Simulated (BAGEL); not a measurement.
# C2H8Si (SiEtH3) at HF/STO-3G (density fitting with qzvpp-jkfit)

Aim: the vertical ionisation energy of C2H8Si (SiEtH3) at HF/STO-3G (density fitting with qzvpp-jkfit), from 2 runs. 

The calculation is run with BAGEL 1.2.2.

## (1) The molecule

C2H8Si: 11 atoms, total charge 0, spin state singlet. As SMILES, `[H][Si]([H])([H])CC`. Geometry: relaxed at GFN2-xTB.

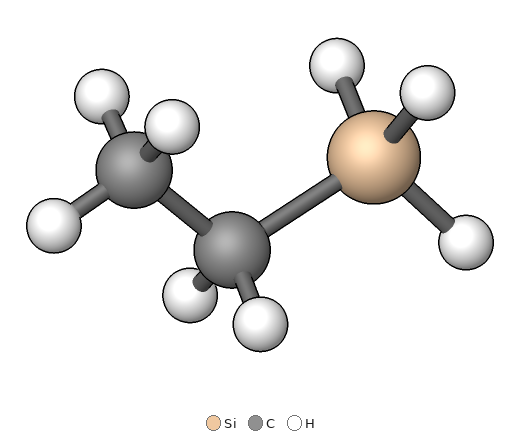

The structure, seen from a chosen angle (silicon light orange, carbon grey, hydrogen white).

## (2) A single-point energy at HF/STO-3G (density fitting with qzvpp-jkfit)

Input file calc.json:

```json
{ "bagel": [

{
  "title": "molecule",
  "basis": "sto-3g",
  "df_basis": "qzvpp-jkfit",
  "angstrom": true,
  "geometry": [
    { "atom": "Si", "xyz": [      -0.305440,      -0.417630,      -1.398980 ] },
    { "atom": "C", "xyz": [      -0.287510,      -0.416870,       0.502940 ] },
    { "atom": "C", "xyz": [       0.524350,       0.732830,       1.090360 ] },
    { "atom": "H", "xyz": [       0.119170,      -1.361270,       0.869600 ] },
    { "atom": "H", "xyz": [      -1.310740,      -0.357840,       0.879710 ] },
    { "atom": "H", "xyz": [       0.505600,       0.708020,       2.179840 ] },
    { "atom": "H", "xyz": [       1.562010,       0.673650,       0.768570 ] },
    { "atom": "H", "xyz": [       0.123950,       1.691430,       0.766640 ] },
    { "atom": "H", "xyz": [       1.069910,      -0.448540,      -1.903060 ] },
    { "atom": "H", "xyz": [      -0.970690,       0.795280,      -1.883150 ] },
    { "atom": "H", "xyz": [      -1.030600,      -1.599060,      -1.872470 ] }
  ]
},

{ "title": "hf", "charge": 0 },

{ "title": "print", "file": "orbitals.molden", "orbitals": true }

]}
```

Launch:

```console
BAGEL_NUM_THREADS=1 BAGEL calc.json > calc.out
```

What it wrote:

```text
* using 1 threads per process

  ===============================================================
  ===============================================================

  *** Geometry ***

  { "atom" : "Si", "xyz" : [     -0.577198,     -0.789206,     -2.643689 ] },
  { "atom" : "C", "xyz" : [     -0.543315,     -0.787770,      0.950419 ] },
  { "atom" : "C", "xyz" : [      0.990878,      1.384848,      2.060482 ] },
  { "atom" : "H", "xyz" : [      0.225199,     -2.572427,      1.643306 ] },
  { "atom" : "H", "xyz" : [     -2.476940,     -0.676220,      1.662411 ] },
  { "atom" : "H", "xyz" : [      0.955446,      1.337964,      4.119301 ] },
  { "atom" : "H", "xyz" : [      2.951771,      1.273014,      1.452387 ] },
  { "atom" : "H", "xyz" : [      0.234232,      3.196339,      1.448740 ] },
  { "atom" : "H", "xyz" : [      2.021837,     -0.847618,     -3.596262 ] },
  { "atom" : "H", "xyz" : [     -1.834338,      1.502861,     -3.558638 ] },
  { "atom" : "H", "xyz" : [     -1.947552,     -3.021785,     -3.538455 ] },

  Number of auxiliary basis functions:      422

  Since a DF basis is specified, we compute 2- and 3-index integrals:
    o Being stored without compression. Storage requirement is 0.002 GB

  Number of basis functions:       27
  Number of electrons      :       34

    * METHOD: MOLECULE                             0.11

  *** RHF ***

  === Nuclear Repulsion ===
   112.6449176476

      * DIIS with orbital gradients will be used.

  === RHF iteration (sto-3g) ===
      0       -365.06672671          0.00692324           0.01
      1       -365.08398537          0.00167968           0.01
      2       -365.08499355          0.00022540           0.01
      3       -365.08500943          0.00002321           0.01
      4       -365.08500958          0.00000460           0.01
      5       -365.08500958          0.00000085           0.01
      6       -365.08500958          0.00000018           0.01
      7       -365.08500958          0.00000005           0.01
      8       -365.08500958          0.00000001           0.01
    * SCF iteration converged.

    * Permanent dipole moment:
           (    0.016524,     0.024701,     0.012513) a.u.

    * METHOD: HF                                   0.17

    * METHOD: PRINT                                0.00

  ===============================================================
```

It took 0.44 s on 1 thread of Arm Neoverse V2, shared host.

## (3) The doublet cation at the same level

Input file job.json:

```json
{ "bagel": [

{
  "title": "molecule",
  "basis": "sto-3g",
  "df_basis": "qzvpp-jkfit",
  "angstrom": "true",
  "geometry": [
    { "atom": "Si", "xyz": [      -0.305440,      -0.417630,      -1.398980 ] },
    { "atom": "C", "xyz": [      -0.287510,      -0.416870,       0.502940 ] },
    { "atom": "C", "xyz": [       0.524350,       0.732830,       1.090360 ] },
    { "atom": "H", "xyz": [       0.119170,      -1.361270,       0.869600 ] },
    { "atom": "H", "xyz": [      -1.310740,      -0.357840,       0.879710 ] },
    { "atom": "H", "xyz": [       0.505600,       0.708020,       2.179840 ] },
    { "atom": "H", "xyz": [       1.562010,       0.673650,       0.768570 ] },
    { "atom": "H", "xyz": [       0.123950,       1.691430,       0.766640 ] },
    { "atom": "H", "xyz": [       1.069910,      -0.448540,      -1.903060 ] },
    { "atom": "H", "xyz": [      -0.970690,       0.795280,      -1.883150 ] },
    { "atom": "H", "xyz": [      -1.030600,      -1.599060,      -1.872470 ] }
  ]
},

{
  "title": "uhf",
  "charge": 1,
  "nopen": 1
},

{
  "title": "print",
  "file": "orbitals.molden",
  "orbitals": "true"
}

]}
```

Launch:

```console
BAGEL_NUM_THREADS=1 BAGEL job.json > job.out
```

What it wrote:

```text
* using 1 threads per process

  ===============================================================
  ===============================================================

  *** Geometry ***

  { "atom" : "Si", "xyz" : [     -0.577198,     -0.789206,     -2.643689 ] },
  { "atom" : "C", "xyz" : [     -0.543315,     -0.787770,      0.950419 ] },
  { "atom" : "C", "xyz" : [      0.990878,      1.384848,      2.060482 ] },
  { "atom" : "H", "xyz" : [      0.225199,     -2.572427,      1.643306 ] },
  { "atom" : "H", "xyz" : [     -2.476940,     -0.676220,      1.662411 ] },
  { "atom" : "H", "xyz" : [      0.955446,      1.337964,      4.119301 ] },
  { "atom" : "H", "xyz" : [      2.951771,      1.273014,      1.452387 ] },
  { "atom" : "H", "xyz" : [      0.234232,      3.196339,      1.448740 ] },
  { "atom" : "H", "xyz" : [      2.021837,     -0.847618,     -3.596262 ] },
  { "atom" : "H", "xyz" : [     -1.834338,      1.502861,     -3.558638 ] },
  { "atom" : "H", "xyz" : [     -1.947552,     -3.021785,     -3.538455 ] },

  Number of auxiliary basis functions:      422

  Since a DF basis is specified, we compute 2- and 3-index integrals:
    o Being stored without compression. Storage requirement is 0.002 GB

  Number of basis functions:       27
  Number of electrons      :       34

    * METHOD: MOLECULE                             0.12

  *** Open-shell HF ***

  === Nuclear Repulsion ===
   112.6449176476

      * DIIS with orbital gradients will be used.

  === UHF iteration (sto-3g) ===
      0       -364.69285271          0.02845194           0.02
      1       -364.75323588          0.00809447           0.02
      2       -364.75818734          0.00277035           0.02
      3       -364.75900498          0.00133442           0.02
      4       -364.75938182          0.00040769           0.02
      5       -364.75943635          0.00011621           0.02
      6       -364.75944326          0.00004198           0.02
      7       -364.75944459          0.00002252           0.02
      8       -364.75944510          0.00000758           0.02
      9       -364.75944514          0.00000368           0.02
     10       -364.75944515          0.00000182           0.02
     11       -364.75944515          0.00000072           0.02
     12       -364.75944515          0.00000047           0.02
     13       -364.75944515          0.00000029           0.02
     14       -364.75944515          0.00000017           0.03
     15       -364.75944515          0.00000006           0.02
     16       -364.75944515          0.00000002           0.02
     17       -364.75944515          0.00000001           0.03
     18       -364.75944515          0.00000001           0.03
    * SCF iteration converged.

    * S^2 (UHF) is 0.7550

    * Permanent dipole moment:
           (    0.215060,     0.307308,    -0.132348) a.u.

    * METHOD: UHF                                  0.53

    * METHOD: PRINT                                0.00

  ===============================================================
```

Wall time 0.81 s (1 thread of Arm Neoverse V2, shared host).

## (4) Outcome

Level: HF/STO-3G (density fitting with qzvpp-jkfit).

| quantity | value |
| --- | --- |
| singlet C2H8Si: total energy | -365.08501 Eh |
| singlet C2H8Si: dipole moment | 0.08 D |
| singlet C2H8Si: HOMO energy | -9.93 eV |
| singlet C2H8Si: LUMO energy | 13.99 eV |
| singlet C2H8Si: HOMO–LUMO gap | 23.92 eV |
| doublet cation: total energy | -364.75945 Eh |
| doublet cation: ⟨S²⟩ | 0.755 |
| vertical ionisation energy (to the doublet cation) | 8.859 eV |

What this shows: Removing an electron at fixed nuclei costs 8.86 eV (855 kJ/mol). The negative HOMO energy of the first species, 9.93 eV, lies 1.07 eV above that difference. In a minimal basis such a difference can be off by several eV, whatever the method.
